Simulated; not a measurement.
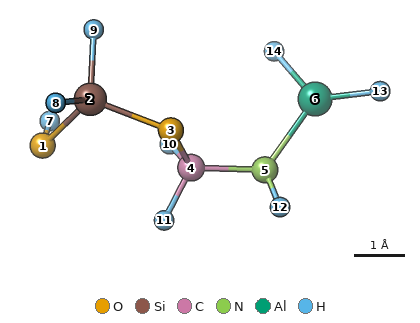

**Figure 1.** The input geometry (ball-and-stick view, seen at a tilt; atoms are numbered from 1 in the order of the input). Sticks mark near contacts.

Run report: CH8AlNO2Si, molecular dynamics (part 1 of 2)

The run: molecular dynamics of CH8AlNO2Si. Method and program: RKS PBE0/STO-3G.

It belongs to a series of runs on one base structure; here: dynamics from the last frame of an earlier run. Figures and captions count atoms from 1; the log counts them from 0 in places.

## Input
```yaml
crystal:
  periodic: [false, false, false]
  atoms:
    - { symbol: O, position_ang: [0.174472, -2.871277, 0.00327] }
    - { symbol: Si, position_ang: [1.354999, -1.658565, 0.231378] }
    - { symbol: O, position_ang: [0.968669, -0.156291, -0.563786] }
    - { symbol: C, position_ang: [-0.46329, -0.014612, -0.715903] }
    - { symbol: "N", position_ang: [-0.787649, 1.421999, -0.870201] }
    - { symbol: Al, position_ang: [-0.616298, 2.608075, 0.433792] }
    - { symbol: H, position_ang: [-0.373793, -2.745426, 0.815411] }
    - { symbol: H, position_ang: [2.638342, -2.199793, -0.396255] }
    - { symbol: H, position_ang: [1.546451, -1.416306, 1.680403] }
    - { symbol: H, position_ang: [-1.016415, -0.463993, 0.1821] }
    - { symbol: H, position_ang: [-0.851515, -0.722164, -1.587844] }
    - { symbol: H, position_ang: [-0.667487, 1.66162, -1.826396] }
    - { symbol: H, position_ang: [-0.386081, 3.962484, 0.242167] }
    - { symbol: H, position_ang: [-0.854107, 1.856088, 1.783043] }
basis:
  gaussian: { orbitals: STO-3G }
hamiltonian:
  xc: pbe0
md:
  timestep: 0.5
  n_steps: 150
  ensemble: nvt_nose_hoover
  temperature: 400.0
  initial_velocities: maxwell_boltzmann
  seed: 6850
  nose_hoover: { tau: 300.0, chain_length: 5 }
  temperature_schedule:
    - { n_steps: 37, end_temperature: 400.0 }
    - { n_steps: 113, end_temperature: 100.0 }
scf:
  lower_state_search: "off"
```

Machine: 1 thread of Arm Neoverse V2, 112 GiB of memory available, shared host.

Launch command:
```bash
dft run input.yaml --threads 1 --pin off --max-ram 2048MiB --backend cpu --events-out ev --progress --plain --runs-dir out
```

## Log
```
Engine: dft, aarch64-unknown-linux-gnu
Functional definition: PBE0
  parameter a = 0.25
  parameter kappa = 0.804
  parameter beta = 0.06672455060314922
  exchange = (1 - a)*pbe_x(kappa = kappa, mu = beta*pi^2/3) + a*exact_x
  correlation = pbe_c(beta = beta)
these checks for a lower state are left out or cut short: stability, starts, cluster_reference, orbital_swaps, neighbouring_geometries, increment
653 factors; integrals over basis functions are off by at most 1.6e-5 eV
mean field evaluation 1: about -20948.1734 eV, gradient 3.8e1 eV
mean field evaluation 2: about -20947.2761 eV, gradient 4.4e1 eV
mean field evaluation 4: about -20952.9524 eV, gradient 1.4e0 eV
mean field evaluation 8: about -20952.9289 eV, gradient 4.2e-2 eV
mean field -20952.92894245 eV, -770.0059362296 hartree, gradient 7.7e-6 eV, S^2 0.000000; 0 other end points of the search recorded, 0 dependent functions left out
the calculation of the forces begins
reference -20952.92896268 eV, -770.0059369731 hartree; 32, 32 occupied and 14, 14 virtual orbitals, 653 factors
md step     0: t =     0.00 fs  T =   400.0 K (target 400.0 K)  F+E_penalty+E_count = -20952.92894245 eV  E_kin = 0.620448 eV  conserved = -20952.30849445 eV  (13 SCF iters)
these checks for a lower state are left out or cut short: stability, starts, cluster_reference, orbital_swaps, neighbouring_geometries, increment
653 factors; integrals over basis functions are off by at most 1.6e-5 eV
mean field evaluation 16: about -20952.9698 eV, gradient 1.0e0 eV
mean field -20952.94637175 eV, -770.0065767448 hartree, gradient 1.8e-6 eV, S^2 0.000000; 0 other end points of the search recorded, 0 dependent functions left out
the calculation of the forces begins
reference -20952.94639196 eV, -770.0065774874 hartree; 32, 32 occupied and 14, 14 virtual orbitals, 653 factors
md step     1: t =     0.50 fs  T =   411.2 K (target 400.0 K)  F+E_penalty+E_count = -20952.94637175 eV  E_kin = 0.637851 eV  conserved = -20952.30852049 eV  (19 SCF iters)
[... from here on the SCF iterations and repeated set-up lines of each step are left out, up to the last step ...]
md step     2: t =     1.00 fs  T =   450.8 K (target 400.0 K)  F+E_penalty+E_count = -20953.00890135 eV  E_kin = 0.699246 eV  conserved = -20952.30965543 eV  (19 SCF iters)
md step     3: t =     1.50 fs  T =   507.0 K (target 400.0 K)  F+E_penalty+E_count = -20953.09813925 eV  E_kin = 0.786428 eV  conserved = -20952.31171035 eV  (19 SCF iters)
md step     4: t =     2.00 fs  T =   559.7 K (target 400.0 K)  F+E_penalty+E_count = -20953.18195673 eV  E_kin = 0.868236 eV  conserved = -20952.31371737 eV  (19 SCF iters)
md step     5: t =     2.50 fs  T =   589.3 K (target 400.0 K)  F+E_penalty+E_count = -20953.22877710 eV  E_kin = 0.914022 eV  conserved = -20952.31474844 eV  (19 SCF iters)
md step     6: t =     3.00 fs  T =   584.8 K (target 400.0 K)  F+E_penalty+E_count = -20953.22164298 eV  E_kin = 0.907095 eV  conserved = -20952.31453462 eV  (19 SCF iters)
md step     7: t =     3.50 fs  T =   547.7 K (target 400.0 K)  F+E_penalty+E_count = -20953.16291917 eV  E_kin = 0.849538 eV  conserved = -20952.31335915 eV  (19 SCF iters)
md step     8: t =     4.00 fs  T =   489.1 K (target 400.0 K)  F+E_penalty+E_count = -20953.07041437 eV  E_kin = 0.758666 eV  conserved = -20952.31171698 eV  (19 SCF iters)
md step     9: t =     4.50 fs  T =   425.2 K (target 400.0 K)  F+E_penalty+E_count = -20952.96965571 eV  E_kin = 0.659468 eV  conserved = -20952.31014697 eV  (19 SCF iters)
md step    10: t =     5.00 fs  T =   371.4 K (target 400.0 K)  F+E_penalty+E_count = -20952.88525025 eV  E_kin = 0.576061 eV  conserved = -20952.30914085 eV  (19 SCF iters)
md step    11: t =     5.50 fs  T =   337.9 K (target 400.0 K)  F+E_penalty+E_count = -20952.83319399 eV  E_kin = 0.524188 eV  conserved = -20952.30895006 eV  (19 SCF iters)
md step    12: t =     6.00 fs  T =   327.2 K (target 400.0 K)  F+E_penalty+E_count = -20952.81701514 eV  E_kin = 0.507528 eV  conserved = -20952.30942517 eV  (19 SCF iters)
md step    13: t =     6.50 fs  T =   335.0 K (target 400.0 K)  F+E_penalty+E_count = -20952.82990758 eV  E_kin = 0.519684 eV  conserved = -20952.31015519 eV  (19 SCF iters)
md step    14: t =     7.00 fs  T =   354.4 K (target 400.0 K)  F+E_penalty+E_count = -20952.86065401 eV  E_kin = 0.549710 eV  conserved = -20952.31087053 eV  (19 SCF iters)
md step    15: t =     7.50 fs  T =   377.9 K (target 400.0 K)  F+E_penalty+E_count = -20952.89779818 eV  E_kin = 0.586133 eV  conserved = -20952.31158592 eV  (19 SCF iters)
md step    16: t =     8.00 fs  T =   398.3 K (target 400.0 K)  F+E_penalty+E_count = -20952.93016625 eV  E_kin = 0.617845 eV  conserved = -20952.31223680 eV  (19 SCF iters)
md step    17: t =     8.50 fs  T =   410.0 K (target 400.0 K)  F+E_penalty+E_count = -20952.94840768 eV  E_kin = 0.635888 eV  conserved = -20952.31242900 eV  (19 SCF iters)
md step    18: t =     9.00 fs  T =   411.5 K (target 400.0 K)  F+E_penalty+E_count = -20952.95039451 eV  E_kin = 0.638357 eV  conserved = -20952.31194150 eV  (19 SCF iters)
md step    19: t =     9.50 fs  T =   407.6 K (target 400.0 K)  F+E_penalty+E_count = -20952.94357997 eV  E_kin = 0.632175 eV  conserved = -20952.31130270 eV  (19 SCF iters)
md step    20: t =    10.00 fs  T =   403.5 K (target 400.0 K)  F+E_penalty+E_count = -20952.93719993 eV  E_kin = 0.625821 eV  conserved = -20952.31127080 eV  (19 SCF iters)
md step    21: t =    10.50 fs  T =   399.6 K (target 400.0 K)  F+E_penalty+E_count = -20952.93180413 eV  E_kin = 0.619896 eV  conserved = -20952.31179331 eV  (19 SCF iters)
md step    22: t =    11.00 fs  T =   391.8 K (target 400.0 K)  F+E_penalty+E_count = -20952.91999254 eV  E_kin = 0.607793 eV  conserved = -20952.31207938 eV  (19 SCF iters)
md step    23: t =    11.50 fs  T =   377.6 K (target 400.0 K)  F+E_penalty+E_count = -20952.89750343 eV  E_kin = 0.585768 eV  conserved = -20952.31160961 eV  (19 SCF iters)
md step    24: t =    12.00 fs  T =   361.2 K (target 400.0 K)  F+E_penalty+E_count = -20952.87097310 eV  E_kin = 0.560239 eV  conserved = -20952.31060230 eV  (19 SCF iters)
md step    25: t =    12.50 fs  T =   351.5 K (target 400.0 K)  F+E_penalty+E_count = -20952.85503493 eV  E_kin = 0.545188 eV  conserved = -20952.30971032 eV  (19 SCF iters)
md step    26: t =    13.00 fs  T =   356.8 K (target 400.0 K)  F+E_penalty+E_count = -20952.86299347 eV  E_kin = 0.553409 eV  conserved = -20952.30944333 eV  (19 SCF iters)
md step    27: t =    13.50 fs  T =   379.8 K (target 400.0 K)  F+E_penalty+E_count = -20952.89916996 eV  E_kin = 0.589145 eV  conserved = -20952.30988029 eV  (19 SCF iters)
md step    28: t =    14.00 fs  T =   416.9 K (target 400.0 K)  F+E_penalty+E_count = -20952.95745896 eV  E_kin = 0.646592 eV  conserved = -20952.31071719 eV  (19 SCF iters)
md step    29: t =    14.50 fs  T =   460.2 K (target 400.0 K)  F+E_penalty+E_count = -20953.02559402 eV  E_kin = 0.713894 eV  conserved = -20952.31154521 eV  (19 SCF iters)
md step    30: t =    15.00 fs  T =   502.1 K (target 400.0 K)  F+E_penalty+E_count = -20953.09108171 eV  E_kin = 0.778770 eV  conserved = -20952.31215050 eV  (19 SCF iters)
md step    31: t =    15.50 fs  T =   536.2 K (target 400.0 K)  F+E_penalty+E_count = -20953.14442893 eV  E_kin = 0.831641 eV  conserved = -20952.31261865 eV  (19 SCF iters)
md step    32: t =    16.00 fs  T =   557.5 K (target 400.0 K)  F+E_penalty+E_count = -20953.17814262 eV  E_kin = 0.864807 eV  conserved = -20952.31315734 eV  (19 SCF iters)
md step    33: t =    16.50 fs  T =   561.0 K (target 400.0 K)  F+E_penalty+E_count = -20953.18409335 eV  E_kin = 0.870168 eV  conserved = -20952.31373471 eV  (19 SCF iters)
md step    34: t =    17.00 fs  T =   541.8 K (target 400.0 K)  F+E_penalty+E_count = -20953.15446724 eV  E_kin = 0.840423 eV  conserved = -20952.31383948 eV  (19 SCF iters)
md step    35: t =    17.50 fs  T =   500.4 K (target 400.0 K)  F+E_penalty+E_count = -20953.08922037 eV  E_kin = 0.776126 eV  conserved = -20952.31287523 eV  (19 SCF iters)
md step    36: t =    18.00 fs  T =   446.5 K (target 400.0 K)  F+E_penalty+E_count = -20953.00393129 eV  E_kin = 0.692643 eV  conserved = -20952.31105506 eV  (19 SCF iters)
md step    37: t =    18.50 fs  T =   397.3 K (target 400.0 K)  F+E_penalty+E_count = -20952.92596162 eV  E_kin = 0.616188 eV  conserved = -20952.30952780 eV  (19 SCF iters)
md step    38: t =    19.00 fs  T =   366.5 K (target 398.7 K)  F+E_penalty+E_count = -20952.87795026 eV  E_kin = 0.568508 eV  conserved = -20952.30918466 eV  (19 SCF iters)
md step    39: t =    19.50 fs  T =   357.9 K (target 396.0 K)  F+E_penalty+E_count = -20952.86510571 eV  E_kin = 0.555094 eV  conserved = -20952.30974289 eV  (19 SCF iters)
md step    40: t =    20.00 fs  T =   366.3 K (target 393.4 K)  F+E_penalty+E_count = -20952.87879958 eV  E_kin = 0.568156 eV  conserved = -20952.31036427 eV  (19 SCF iters)
md step    41: t =    20.50 fs  T =   385.3 K (target 390.7 K)  F+E_penalty+E_count = -20952.90851952 eV  E_kin = 0.597585 eV  conserved = -20952.31064446 eV  (19 SCF iters)
md step    42: t =    21.00 fs  T =   410.8 K (target 388.1 K)  F+E_penalty+E_count = -20952.94831363 eV  E_kin = 0.637255 eV  conserved = -20952.31075636 eV  (19 SCF iters)
md step    43: t =    21.50 fs  T =   440.7 K (target 385.4 K)  F+E_penalty+E_count = -20952.99486399 eV  E_kin = 0.683508 eV  conserved = -20952.31104123 eV  (19 SCF iters)
md step    44: t =    22.00 fs  T =   471.0 K (target 382.7 K)  F+E_penalty+E_count = -20953.04265340 eV  E_kin = 0.730637 eV  conserved = -20952.31168825 eV  (19 SCF iters)
md step    45: t =    22.50 fs  T =   495.3 K (target 380.1 K)  F+E_penalty+E_count = -20953.08124903 eV  E_kin = 0.768305 eV  conserved = -20952.31259957 eV  (19 SCF iters)
md step    46: t =    23.00 fs  T =   504.8 K (target 377.4 K)  F+E_penalty+E_count = -20953.09680399 eV  E_kin = 0.783021 eV  conserved = -20952.31342078 eV  (19 SCF iters)
md step    47: t =    23.50 fs  T =   492.3 K (target 374.8 K)  F+E_penalty+E_count = -20953.07760694 eV  E_kin = 0.763583 eV  conserved = -20952.31364268 eV  (19 SCF iters)
md step    48: t =    24.00 fs  T =   456.7 K (target 372.1 K)  F+E_penalty+E_count = -20953.02169658 eV  E_kin = 0.708396 eV  conserved = -20952.31290017 eV  (19 SCF iters)
md step    49: t =    24.50 fs  T =   406.2 K (target 369.5 K)  F+E_penalty+E_count = -20952.94190437 eV  E_kin = 0.630125 eV  conserved = -20952.31135988 eV  (19 SCF iters)
md step    50: t =    25.00 fs  T =   356.3 K (target 366.8 K)  F+E_penalty+E_count = -20952.86287088 eV  E_kin = 0.552649 eV  conserved = -20952.30978549 eV  (19 SCF iters)
md step    51: t =    25.50 fs  T =   322.5 K (target 364.2 K)  F+E_penalty+E_count = -20952.80961222 eV  E_kin = 0.500206 eV  conserved = -20952.30895565 eV  (19 SCF iters)
md step    52: t =    26.00 fs  T =   313.7 K (target 361.5 K)  F+E_penalty+E_count = -20952.79608487 eV  E_kin = 0.486646 eV  conserved = -20952.30897476 eV  (19 SCF iters)
md step    53: t =    26.50 fs  T =   330.8 K (target 358.8 K)  F+E_penalty+E_count = -20952.82309432 eV  E_kin = 0.513157 eV  conserved = -20952.30945925 eV  (19 SCF iters)
md step    54: t =    27.00 fs  T =   368.9 K (target 356.2 K)  F+E_penalty+E_count = -20952.88301952 eV  E_kin = 0.572211 eV  conserved = -20952.31031606 eV  (19 SCF iters)
md step    55: t =    27.50 fs  T =   418.4 K (target 353.5 K)  F+E_penalty+E_count = -20952.96128014 eV  E_kin = 0.649036 eV  conserved = -20952.31173513 eV  (19 SCF iters)
md step    56: t =    28.00 fs  T =   464.7 K (target 350.9 K)  F+E_penalty+E_count = -20953.03469313 eV  E_kin = 0.720759 eV  conserved = -20952.31340683 eV  (19 SCF iters)
md step    57: t =    28.50 fs  T =   491.1 K (target 348.2 K)  F+E_penalty+E_count = -20953.07671213 eV  E_kin = 0.761707 eV  conserved = -20952.31445490 eV  (19 SCF iters)
md step    58: t =    29.00 fs  T =   487.1 K (target 345.6 K)  F+E_penalty+E_count = -20953.07031758 eV  E_kin = 0.755493 eV  conserved = -20952.31425067 eV  (19 SCF iters)
md step    59: t =    29.50 fs  T =   453.8 K (target 342.9 K)  F+E_penalty+E_count = -20953.01739792 eV  E_kin = 0.703870 eV  conserved = -20952.31292931 eV  (19 SCF iters)
md step    60: t =    30.00 fs  T =   403.2 K (target 340.3 K)  F+E_penalty+E_count = -20952.93723064 eV  E_kin = 0.625485 eV  conserved = -20952.31112252 eV  (19 SCF iters)
md step    61: t =    30.50 fs  T =   352.6 K (target 337.6 K)  F+E_penalty+E_count = -20952.85712904 eV  E_kin = 0.546961 eV  conserved = -20952.30952354 eV  (19 SCF iters)
md step    62: t =    31.00 fs  T =   317.5 K (target 335.0 K)  F+E_penalty+E_count = -20952.80173518 eV  E_kin = 0.492456 eV  conserved = -20952.30861495 eV  (19 SCF iters)
md step    63: t =    31.50 fs  T =   307.0 K (target 332.3 K)  F+E_penalty+E_count = -20952.78539201 eV  E_kin = 0.476155 eV  conserved = -20952.30855483 eV  (19 SCF iters)
md step    64: t =    32.00 fs  T =   322.1 K (target 329.6 K)  F+E_penalty+E_count = -20952.80954298 eV  E_kin = 0.499665 eV  conserved = -20952.30917862 eV  (19 SCF iters)
md step    65: t =    32.50 fs  T =   357.4 K (target 327.0 K)  F+E_penalty+E_count = -20952.86521163 eV  E_kin = 0.554378 eV  conserved = -20952.31011416 eV  (19 SCF iters)
md step    66: t =    33.00 fs  T =   404.0 K (target 324.3 K)  F+E_penalty+E_count = -20952.93840393 eV  E_kin = 0.626575 eV  conserved = -20952.31108742 eV  (19 SCF iters)
md step    67: t =    33.50 fs  T =   452.1 K (target 321.7 K)  F+E_penalty+E_count = -20953.01414370 eV  E_kin = 0.701278 eV  conserved = -20952.31209890 eV  (19 SCF iters)
md step    68: t =    34.00 fs  T =   491.8 K (target 319.0 K)  F+E_penalty+E_count = -20953.07684159 eV  E_kin = 0.762888 eV  conserved = -20952.31315712 eV  (19 SCF iters)
md step    69: t =    34.50 fs  T =   513.3 K (target 316.4 K)  F+E_penalty+E_count = -20953.11084328 eV  E_kin = 0.796175 eV  conserved = -20952.31383735 eV  (19 SCF iters)
md step    70: t =    35.00 fs  T =   510.9 K (target 313.7 K)  F+E_penalty+E_count = -20953.10682274 eV  E_kin = 0.792450 eV  conserved = -20952.31350428 eV  (19 SCF iters)
md step    71: t =    35.50 fs  T =   488.2 K (target 311.1 K)  F+E_penalty+E_count = -20953.07042336 eV  E_kin = 0.757316 eV  conserved = -20952.31219904 eV  (19 SCF iters)
md step    72: t =    36.00 fs  T =   457.2 K (target 308.4 K)  F+E_penalty+E_count = -20953.02106275 eV  E_kin = 0.709182 eV  conserved = -20952.31093245 eV  (19 SCF iters)
md step    73: t =    36.50 fs  T =   429.2 K (target 305.8 K)  F+E_penalty+E_count = -20952.97741858 eV  E_kin = 0.665750 eV  conserved = -20952.31068199 eV  (19 SCF iters)
md step    74: t =    37.00 fs  T =   406.9 K (target 303.1 K)  F+E_penalty+E_count = -20952.94355527 eV  E_kin = 0.631225 eV  conserved = -20952.31130510 eV  (19 SCF iters)
md step    75: t =    37.50 fs  T =   385.4 K (target 300.4 K)  F+E_penalty+E_count = -20952.91066158 eV  E_kin = 0.597782 eV  conserved = -20952.31181697 eV  (19 SCF iters)
md step    76: t =    38.00 fs  T =   359.9 K (target 297.8 K)  F+E_penalty+E_count = -20952.87089873 eV  E_kin = 0.558269 eV  conserved = -20952.31153071 eV  (19 SCF iters)
md step    77: t =    38.50 fs  T =   332.6 K (target 295.1 K)  F+E_penalty+E_count = -20952.82761426 eV  E_kin = 0.515873 eV  conserved = -20952.31060795 eV  (19 SCF iters)
md step    78: t =    39.00 fs  T =   311.2 K (target 292.5 K)  F+E_penalty+E_count = -20952.79357106 eV  E_kin = 0.482692 eV  conserved = -20952.30971286 eV  (19 SCF iters)
md step    79: t =    39.50 fs  T =   303.6 K (target 289.8 K)  F+E_penalty+E_count = -20952.78151061 eV  E_kin = 0.470891 eV  conserved = -20952.30942235 eV  (19 SCF iters)
md step    80: t =    40.00 fs  T =   312.4 K (target 287.2 K)  F+E_penalty+E_count = -20952.79564181 eV  E_kin = 0.484550 eV  conserved = -20952.30986403 eV  (19 SCF iters)
md step    81: t =    40.50 fs  T =   333.7 K (target 284.5 K)  F+E_penalty+E_count = -20952.82957544 eV  E_kin = 0.517605 eV  conserved = -20952.31070948 eV  (19 SCF iters)
md step    82: t =    41.00 fs  T =   359.9 K (target 281.9 K)  F+E_penalty+E_count = -20952.87101785 eV  E_kin = 0.558277 eV  conserved = -20952.31144318 eV  (19 SCF iters)
md step    83: t =    41.50 fs  T =   384.3 K (target 279.2 K)  F+E_penalty+E_count = -20952.90919728 eV  E_kin = 0.596085 eV  conserved = -20952.31177500 eV  (19 SCF iters)
md step    84: t =    42.00 fs  T =   403.4 K (target 276.5 K)  F+E_penalty+E_count = -20952.93894615 eV  E_kin = 0.625659 eV  conserved = -20952.31190725 eV  (19 SCF iters)
md step    85: t =    42.50 fs  T =   415.2 K (target 273.9 K)  F+E_penalty+E_count = -20952.95781851 eV  E_kin = 0.644102 eV  conserved = -20952.31229002 eV  (19 SCF iters)
md step    86: t =    43.00 fs  T =   416.2 K (target 271.2 K)  F+E_penalty+E_count = -20952.96003495 eV  E_kin = 0.645597 eV  conserved = -20952.31296178 eV  (19 SCF iters)
md step    87: t =    43.50 fs  T =   400.9 K (target 268.6 K)  F+E_penalty+E_count = -20952.93656159 eV  E_kin = 0.621803 eV  conserved = -20952.31323237 eV  (19 SCF iters)
md step    88: t =    44.00 fs  T =   368.3 K (target 265.9 K)  F+E_penalty+E_count = -20952.88511325 eV  E_kin = 0.571201 eV  conserved = -20952.31233747 eV  (19 SCF iters)
md step    89: t =    44.50 fs  T =   328.0 K (target 263.3 K)  F+E_penalty+E_count = -20952.82071732 eV  E_kin = 0.508699 eV  conserved = -20952.31039832 eV  (19 SCF iters)
md step    90: t =    45.00 fs  T =   298.4 K (target 260.6 K)  F+E_penalty+E_count = -20952.77319750 eV  E_kin = 0.462923 eV  conserved = -20952.30861310 eV  (19 SCF iters)
md step    91: t =    45.50 fs  T =   296.3 K (target 258.0 K)  F+E_penalty+E_count = -20952.76948367 eV  E_kin = 0.459553 eV  conserved = -20952.30822860 eV  (19 SCF iters)
md step    92: t =    46.00 fs  T =   325.1 K (target 255.3 K)  F+E_penalty+E_count = -20952.81539668 eV  E_kin = 0.504266 eV  conserved = -20952.30938655 eV  (19 SCF iters)
md step    93: t =    46.50 fs  T =   374.1 K (target 252.7 K)  F+E_penalty+E_count = -20952.89321148 eV  E_kin = 0.580248 eV  conserved = -20952.31117091 eV  (19 SCF iters)
md step    94: t =    47.00 fs  T =   425.7 K (target 250.0 K)  F+E_penalty+E_count = -20952.97475105 eV  E_kin = 0.660307 eV  conserved = -20952.31259481 eV  (19 SCF iters)
md step    95: t =    47.50 fs  T =   464.9 K (target 247.3 K)  F+E_penalty+E_count = -20953.03633763 eV  E_kin = 0.721157 eV  conserved = -20952.31326551 eV  (19 SCF iters)
md step    96: t =    48.00 fs  T =   483.7 K (target 244.7 K)  F+E_penalty+E_count = -20953.06555589 eV  E_kin = 0.750253 eV  conserved = -20952.31331299 eV  (19 SCF iters)
md step    97: t =    48.50 fs  T =   480.3 K (target 242.0 K)  F+E_penalty+E_count = -20953.06013684 eV  E_kin = 0.745063 eV  conserved = -20952.31300469 eV  (19 SCF iters)
md step    98: t =    49.00 fs  T =   457.5 K (target 239.4 K)  F+E_penalty+E_count = -20953.02431840 eV  E_kin = 0.709704 eV  conserved = -20952.31246462 eV  (19 SCF iters)
md step    99: t =    49.50 fs  T =   421.0 K (target 236.7 K)  F+E_penalty+E_count = -20952.96693077 eV  E_kin = 0.653066 eV  conserved = -20952.31163489 eV  (19 SCF iters)
md step   100: t =    50.00 fs  T =   379.8 K (target 234.1 K)  F+E_penalty+E_count = -20952.90185235 eV  E_kin = 0.589078 eV  conserved = -20952.31046936 eV  (19 SCF iters)
md step   101: t =    50.50 fs  T =   345.8 K (target 231.4 K)  F+E_penalty+E_count = -20952.84798225 eV  E_kin = 0.536368 eV  conserved = -20952.30923886 eV  (19 SCF iters)
md step   102: t =    51.00 fs  T =   331.2 K (target 228.8 K)  F+E_penalty+E_count = -20952.82466635 eV  E_kin = 0.513659 eV  conserved = -20952.30856478 eV  (19 SCF iters)
md step   103: t =    51.50 fs  T =   342.2 K (target 226.1 K)  F+E_penalty+E_count = -20952.84233639 eV  E_kin = 0.530837 eV  conserved = -20952.30898902 eV  (19 SCF iters)
md step   104: t =    52.00 fs  T =   375.2 K (target 223.5 K)  F+E_penalty+E_count = -20952.89487920 eV  E_kin = 0.581926 eV  conserved = -20952.31036876 eV  (19 SCF iters)
md step   105: t =    52.50 fs  T =   417.5 K (target 220.8 K)  F+E_penalty+E_count = -20952.96209505 eV  E_kin = 0.647574 eV  conserved = -20952.31185275 eV  (19 SCF iters)
```

The PBE0/STO-3G dynamics run behind this (14 atoms in its input) took 6 min on one thread of Arm Neoverse V2. The machine was shared with other jobs. The program was a development build.
